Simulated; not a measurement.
Single-point calculation, with input and output: PbTe

PbTe (Fm-3m, 2 atoms in the cell), computed with independent-particle optics of PBE bands, plane waves, PAW, no spin polarisation.

The structure was built on a prototype by a generator. The geometry comes from this level: r2SCAN. It belongs to a series of runs on one base structure; here: scissors to the HSE06 direct gap. Figures and captions count atoms from 1; the log counts them from 0 in places.

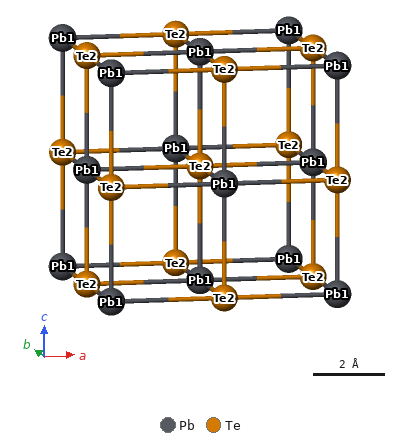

Figure 1. The structure (ball-and-stick view of the cell 4 times as large as that of the calculation, set on its symmetry axes, seen at an oblique angle; atoms are numbered from 1 in the order of the input). An atom can appear more than once, as a periodic image.

**The input**
```yaml
crystal:
  lattice:
    - [0.0, 3.2678368418, 3.2678368418]
    - [3.2678368418, 0.0, 3.2678368418]
    - [3.2678368418, 3.2678368418, 0.0]
  atoms:
    - { symbol: Pb, position: [0.0, 0.0, 0.0] }
    - { symbol: Te, position: [0.5, 0.5, 0.5] }
kpoints:
  mp_grid: { grid: [6, 6, 6] }
hamiltonian:
  xc: pbe
scf:
  occupations: { method: fixed }
output:
  optics:
    e_range: [0, 12]
    de: 0.05
    sigma: 0.1
    bands: { spectra_wanted_up_to: 12 }
    scissors: 0.402
```

Hardware: 4 threads of Arm Neoverse V2, 24 GiB of memory available, shared host.

Launch command:
```bash
dft run input.yaml --threads 4 --pin off --max-ram 3686MiB --backend cpu --events-out ev --progress --plain --runs-dir out
```

**Output**
```
Engine: dft, aarch64-unknown-linux-gnu
Pseudopotentials: kind: paw
Pseudopotential: Pb, paw, valence charge 14, recommended cutoff 420 eV (normal), Pb.paw
Pseudopotential: Te, paw, valence charge 16, recommended cutoff 420 eV (normal), Te.paw
Functional definition: PBE
  parameter kappa = 0.804
  parameter beta = 0.06672455060314922
  exchange = pbe_x(kappa = kappa, mu = beta*pi^2/3)
  correlation = pbe_c(beta = beta)
Crystal: 2 atoms, lattice volume = 69.793 Å³
Basis set: ecut = 420 eV, 1363 PW (Γ)
Bands: 19, of which v1, the nominal top of the filled ones, is band 15 counted from 1 (14 counted from 0)
Symmetry: 48 space group operations
Space group: Fm-3m (ITA 225), of the structure as read, at distance tolerance 4.1e-5 Å
k-points: 16 of 216
Non-local potential: Pb, projectors of the file, l = 0: 2, l = 1: 2, l = 2: 2, l = 3: 2
Non-local potential: Te, projectors of the file, l = 0: 2, l = 1: 2, l = 2: 2, l = 3: 2
PAW form: soft (Blöchl's): semilocal exchange-correlation on the pseudo side does not see the compensation charge
PAW one-centre angular grid: Pb, 590 points (default); XC on 64 Gauss nodes
PAW one-centre angular grid: Te, 590 points (default); XC on 64 Gauss nodes
Initial density: superposition of atomic densities (neutral atoms: chi_scale 0, normalization atom), corrected by the library's trained network
Initial wavefunctions: pseudopotential atomic-orbital guess
Functional: x = pbe(κ = 0.804, μ = 0.2195149727645171), c = pbe(β = 0.06672455060314922)
SCF iter   1: F=—  HF=-18887.186703 eV  |F-HF|=—  |Δ(HF+E_count)|=         —  Δρ=4.81e-4  dr2=1.81e-4  ethr=1.77e-3  ⟨swp⟩=4.9  Hψ=1278  notcnv=0  defer=24
preconditioner: auto → none  [insulator: Δε(μ)=0.797 eV  Ē_g=14.635 eV  n_scr=14 (ndim 8)  ℏωp=19.9 eV  f_vac=0.017  ε∞_Penn≈2.8]
SCF iter   2: F=—  HF=-18887.184925 eV  |F-HF|=—  |Δ(HF+E_count)|=   1.78e-3  Δρ=3.60e-4  dr2=7.45e-5  ethr=6.04e-7  ⟨swp⟩=3.0  Hψ=838  notcnv=0  defer=27
SCF iter   3: F=—  HF=-18887.184925 eV  |F-HF|=—  |Δ(HF+E_count)|=   8.56e-7  Δρ=1.70e-4  dr2=1.25e-5  ethr=2.48e-7  ⟨swp⟩=2.0  Hψ=434  notcnv=0  defer=24
SCF iter   4: F=—  HF=-18887.184956 eV  |F-HF|=—  |Δ(HF+E_count)|=   3.05e-5  Δρ=6.07e-5  dr2=2.65e-6  ethr=4.16e-8  ⟨swp⟩=2.0  Hψ=548  notcnv=0  defer=22
SCF iter   5: F=—  HF=-18887.184953 eV  |F-HF|=—  |Δ(HF+E_count)|=   2.64e-6  Δρ=2.59e-5  dr2=5.26e-7  ethr=8.84e-9  ⟨swp⟩=2.0  Hψ=544  notcnv=0  defer=6
SCF iter   6: F=—  HF=-18887.184953 eV  |F-HF|=—  |Δ(HF+E_count)|=   8.63e-8  Δρ=8.65e-6  dr2=5.13e-8  ethr=1.75e-9  ⟨swp⟩=2.1  Hψ=476  notcnv=0  defer=6
SCF iter   7: F=—  HF=-18887.184953 eV  |F-HF|=—  |Δ(HF+E_count)|=   3.16e-8  Δρ=1.72e-6  dr2=1.87e-9  ethr=1.71e-10  ⟨swp⟩=2.1  Hψ=541  notcnv=0  defer=6
SCF iter   8: F=—  HF=-18887.184953 eV  |F-HF|=—  |Δ(HF+E_count)|=   1.40e-9  Δρ=2.94e-7  dr2=6.95e-11  ethr=6.23e-12  ⟨swp⟩=2.0  Hψ=544  notcnv=0  defer=6
SCF iter   9: F=-18887.184953 eV  HF=-18887.184953 eV  |F-HF|=7.28e-12  |Δ(HF+E_count)|=  3.64e-11  Δρ=4.60e-8  dr2=1.67e-12  ethr=1.00e-12  ⟨swp⟩=5.7  Hψ=1354  notcnv=0
SCF 1 converged in 9 iterations: F = -18887.184953 eV  dr2 = 1.67e-12
  greatest PAW one-centre occupation: 0.998 electrons in one spin orbital (limit 2), on the Te atom at site 1 (counted from 0), in its partial waves of l = 2
```

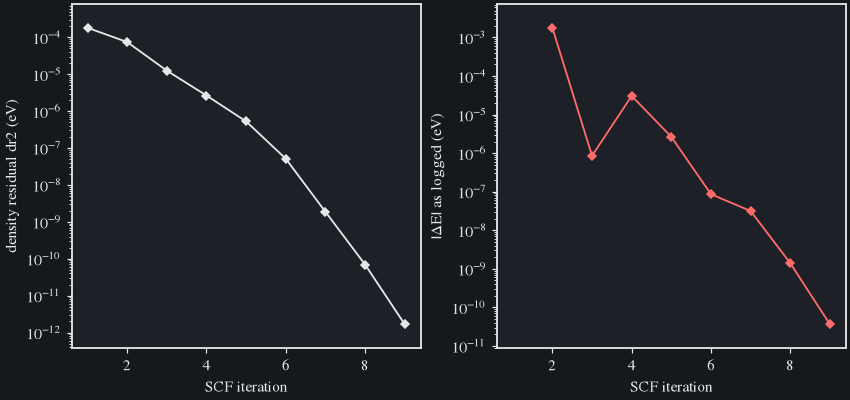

Figure 2. Convergence of the self-consistent field: density residual dr2 and size of the energy change against the SCF iteration. The residual falls at every step.

```
NSCF: frozen V_eff on 16 k-points
Optics k sum: 0 of 16 k-points
Optics k sum: 1 of 16 k-points
Optics k sum: 2 of 16 k-points
Optics k sum: 3 of 16 k-points
Optics k sum: 4 of 16 k-points
Optics k sum: 5 of 16 k-points
Optics k sum: 6 of 16 k-points
Optics k sum: 7 of 16 k-points
Optics k sum: 8 of 16 k-points
Optics k sum: 9 of 16 k-points
Optics k sum: 10 of 16 k-points
Optics k sum: 11 of 16 k-points
Optics k sum: 12 of 16 k-points
Optics k sum: 13 of 16 k-points
Optics k sum: 14 of 16 k-points
Optics k sum: 15 of 16 k-points
Optics k sum: 16 of 16 k-points
Optics k sum: 0 of 16 k-points
Optics k sum: 1 of 16 k-points
Optics k sum: 2 of 16 k-points
Optics k sum: 3 of 16 k-points
Optics k sum: 4 of 16 k-points
Optics k sum: 5 of 16 k-points
Optics k sum: 6 of 16 k-points
Optics k sum: 7 of 16 k-points
Optics k sum: 8 of 16 k-points
Optics k sum: 9 of 16 k-points
Optics k sum: 10 of 16 k-points
Optics k sum: 11 of 16 k-points
Optics k sum: 12 of 16 k-points
Optics k sum: 13 of 16 k-points
Optics k sum: 14 of 16 k-points
Optics k sum: 15 of 16 k-points
Optics k sum: 16 of 16 k-points
Optics k sum: 0 of 16 k-points
Optics k sum: 1 of 16 k-points
Optics k sum: 2 of 16 k-points
Optics k sum: 3 of 16 k-points
Optics k sum: 4 of 16 k-points
Optics k sum: 5 of 16 k-points
Optics k sum: 6 of 16 k-points
Optics k sum: 7 of 16 k-points
Optics k sum: 8 of 16 k-points
Optics k sum: 9 of 16 k-points
Optics k sum: 10 of 16 k-points
Optics k sum: 11 of 16 k-points
Optics k sum: 12 of 16 k-points
Optics k sum: 13 of 16 k-points
Optics k sum: 14 of 16 k-points
Optics k sum: 15 of 16 k-points
Optics k sum: 16 of 16 k-points
NSCF: frozen V_eff on 1 k-points
NSCF: frozen V_eff on 1 k-points
output.optics: what the bands over the 34 summed would add to eps1, eps2 and the energy-loss function is held between a lower and an upper bound (8 Lanczos steps). eps1, eps2 and their loss function (loss_summed_bands) are given on every row as the summed bands alone make them. Along an axis, on a row where the two bounds hold the loss function to about 1 % of the greater of itself and 0.5 % of |1/eps|, its cell (loss_completed) is given, with the completed eps1 and eps2 that it is formed of (a cell that is left empty reads nan in the table and null in the record). The two bounds hold it so along every axis on all 241 rows up to 12.000 eV. The run works to bound the rows up to 12.000 eV and no higher ones: a peak of the loss function over that energy may be left empty with no warning. To have the run work for it, set output.optics.bands.spectra_wanted_up_to to a higher energy. perfect_screening_sum, loss_f_sum_n_eff and, beside carriers, perfect_screening_limit are those of loss_summed_bands: over the bounded function the two sums would run over rows that are not all bounded, and lack what the bands left out lay past the top of the energy grid. Bounded is said of the bands left out alone, which are those that the basis at basis.ecutwfc holds: it says nothing of that cutoff, of the k-point mesh, of what the sum inside its cells errs by (eps2_relative_error), of the factors of all_electron_strengths, nor of how far the SCF is converged. The bands left out are taken at the k-points, and what their mean over the points' cells stands off that by is in neither bound: the run's estimate of it, which the test of a row counts in, is 0.05 % of |eps| at the most among the values given; where the mean stood off by over 0.5 % the points' spread read 0.1 to 3 times that
SCF converged after 9 iterations
Free energy (F): -18887.184953 eV
Harris-Foulkes:  -18887.184953 eV  (|F-HF|=7.28e-12)
Internal energy: -18887.184953 eV  (E = F + TS)
E sigma→0 (E₀):  -18887.184953 eV
Fermi energy:    8.164682 eV
--- Per-component energies (eV) ---
  E_band       = -329.302376
  E_kinetic    = 467.437916
  E_local      = -2436.273169  (includes V_loc(G=0)·N_el)
  E_nonlocal   = 39.756987
  E_hartree    = 1274.261517
  E_xc         = -345.145922
  E_vxc        = -236.539517  (∫ρ·V_xc dr)
  E_paw        = -15066.462637  (= ΣΔE_a)
  E_vpaw       = -712.207395  (= ΣTr[D̂ρ^β])
  E_aug_tail   = -0.000144  (compensation charges beyond the density's cutoff)
  E_ewald      = -2820.759501
  E_smearing   = -0.000000  (= −TS)
  E_closure    = 0.000000  (closes the sum)
  Σ components = -18887.184953   (vs F -18887.184953, Δ=0.00e0)
--- Band table (eV; the first three rows and the last of 16) ---
  k-point 0: bands = ["-27.8660", "-27.8660", "-27.8613", "-27.8613", "-27.8613", "-8.5108", "-8.5108", "-8.5047", "-8.5047", "-8.5047", "-3.5772", "2.4936", "6.9452", "6.9452", "6.9452", "12.2049", "12.2049", "12.2049", "14.0618"]
  k-point 1: bands = ["-27.8660", "-27.8660", "-27.8613", "-27.8613", "-27.8613", "-8.5139", "-8.5139", "-8.5041", "-8.5013", "-8.5013", "-3.3526", "1.8404", "7.0137", "7.0137", "7.2826", "11.0657", "11.3168", "11.3168", "13.9170"]
  k-point 2: bands = ["-27.8659", "-27.8659", "-27.8612", "-27.8611", "-27.8611", "-8.5208", "-8.5208", "-8.5031", "-8.4936", "-8.4936", "-2.7441", "0.5564", "7.2171", "7.2171", "7.8115", "9.6623", "10.0778", "10.0778", "14.8148"]
  k-point 15: bands = ["-27.8662", "-27.8657", "-27.8613", "-27.8609", "-27.8606", "-8.5523", "-8.5089", "-8.5058", "-8.4905", "-8.4825", "-1.9132", "0.4587", "4.2534", "5.0397", "7.0131", "10.9485", "12.5788", "14.0439", "14.0938"]
```

**File optics_head.txt**
```
# E[eV]	eps2_xx	eps2_yy	eps2_zz	eps2_xy	eps2_xz	eps2_yz	eps1_xx	eps1_yy	eps1_zz	eps1_xy	eps1_xz	eps1_yz	loss_summed_bands_xx	loss_summed_bands_yy	loss_summed_bands_zz	eps1_completed_xx	eps1_completed_yy	eps1_completed_zz	eps2_completed_xx	eps2_completed_yy	eps2_completed_zz	loss_completed_xx	loss_co
# format = dft-optics/6
# eps_inf(xx yy zz) = 23.436364 23.436364 23.436364
# eps_inf_bands = all
# eps_inf_summed_bands(xx yy zz) = 23.293033 23.293033 23.293033
# eps_inf_completed(xx yy zz) = 23.436364 23.436364 23.436364
# k_sum = mesh_cells
# eps2_relative_error = 0.0022
# eps_inf_relative_error = 0.0037
# f_sum_n_eff(xx yy zz) = 16.066662 16.066662 16.066662 of n_electrons = 30.000000
# f_sum_n_eff_momentum_only(xx yy zz) = 10.459455 10.459455 10.459455
# loss_f_sum_n_eff(xx yy zz) = 17.424231 17.424231 17.424231
# perfect_screening_sum(xx yy zz) = 0.957069 0.957069 0.957069
# perfect_screening_sum_on_rows(xx yy zz) = 0.957069 0.957069 0.957069
# the maxima of the summed bands' own loss function (the loss_summed_bands columns) are measured between the rows too: peak_sampling_summed_bands says what part of their heights the rows count for, and missed_extrema_summed_bands lists those of which they count for under four fifths, the half width
# peak_sampling_summed_bands_xx(least_part_sampled least_sampled_at_ev n_extrema n_missed) = 9.906906e-1 5.6748127197288705 5 0
# peak_sampling_summed_bands_yy(least_part_sampled least_sampled_at_ev n_extrema n_missed) = 9.906906e-1 5.67481271972887 5 0
# peak_sampling_summed_bands_zz(least_part_sampled least_sampled_at_ev n_extrema n_missed) = 9.906906e-1 5.6748127197288705 5 0
# peak_sampling_completed and missed_extrema_completed say the same of the loss function that is bounded in the bands left out (the loss_completed columns), of its maxima between two points that are bounded alone
# peak_sampling_completed_xx(least_part_sampled least_sampled_at_ev n_extrema n_missed) = 9.957061e-1 6.688359600445168 6 0
# peak_sampling_completed_yy(least_part_sampled least_sampled_at_ev n_extrema n_missed) = 9.957061e-1 6.688359600445168 6 0
# peak_sampling_completed_zz(least_part_sampled least_sampled_at_ev n_extrema n_missed) = 9.957061e-1 6.688359600445168 6 0
# n_bands = 34
# n_bands_set_by = photon_energy
# the loss_summed_bands columns' heights are not shown to be converged in n_bands (drawn for output.optics.bands)
# valid_up_to_ev = 18.746195
# least_direct_gap_ev = 7.993327e-1 at k(fractional) = 0.000000 0.000000 -0.500000, k_point = 3, channel = 0, bands = 14 15 (counted from 0)
# evaluated_top_ev = 59.250000
# all_electron_strengths = true
# band_completion = completed
# the eps1, eps2 and loss_summed_bands columns, and eps_inf_summed_bands or eps1_interband_at_0, are the summed bands' own on every row. eps_inf is eps_inf_completed where that is given along all three axes. loss_summed_bands is the loss function of that eps1 and eps2 (beside carriers the total's).
# response = whole
# tolerance = 0.01
# method = lanczos_chains
# lanczos_steps = 8
# chains_run = together
# ended_by = wanted_rows_settled
# boundable_up_to_ev = 18.746190
# wanted_up_to_ev = 12.000000
# the run works to bound the rows up to wanted_up_to_ev and no higher ones, so that a peak of the completed columns over that energy may read nan with no warning: a higher spectra_wanted_up_to under output.optics.bands (a deck at auto types it in the place of auto) has the run work for it too
# change_inside_cells = 0.0005 (estimated)
# the bands left out are taken at the k-points, and what their mean over the points' cells stands off that by is in neither bound: this much, as a part of |eps| at the most among the values given, which the test of a row counts in (under method = linear_solves it holds an estimate of how far a sum a
# bound_at_0(xx yy zz) = bounded bounded bounded
# rows_by_bound_xx(bounded bounds_too_wide limited_by_band_error limited_by_mesh_spread above_boundable_range not_finite) = 241 0 0 0 0 0
# rows_by_bound_yy(bounded bounds_too_wide limited_by_band_error limited_by_mesh_spread above_boundable_range not_finite) = 241 0 0 0 0 0
# rows_by_bound_zz(bounded bounds_too_wide limited_by_band_error limited_by_mesh_spread above_boundable_range not_finite) = 241 0 0 0 0 0
# bounded_ranges_ev_xx = 0.000000-12.000000
# bounded_ranges_ev_yy = 0.000000-12.000000
# bounded_ranges_ev_zz = 0.000000-12.000000
```

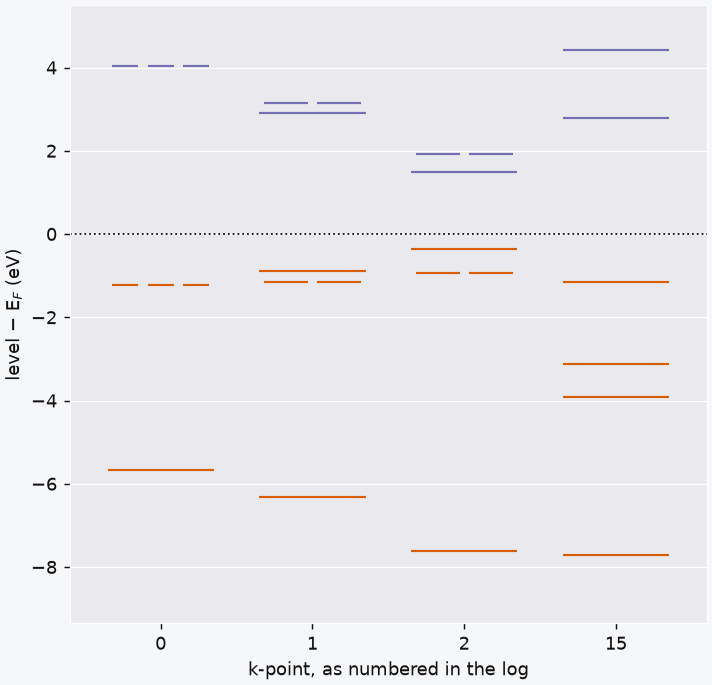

Figure 3. Kohn–Sham levels near the Fermi level (dotted) at the few k-points that the log prints; levels within 0.02 eV of each other stand side by side. Among these points the highest filled and lowest empty levels are 1.85 eV apart; the gap on the full mesh, 0.80 eV, has an edge at a point that isn't printed.

**Key numbers**

- outcome: converged
- space group (tolerance 0.01 Å): Fm-3m (225)
- electrons treated: 30
- free energy: −18887.1850 eV
- Fermi energy: 8.165 eV
- gap on the k-point mesh: 0.80 eV
- wall time: 8.2 s (CPU time 31 s)
- peak memory: 0.62 GiB

**Notes**

Spin–orbit coupling is left out, which matters for Pb.
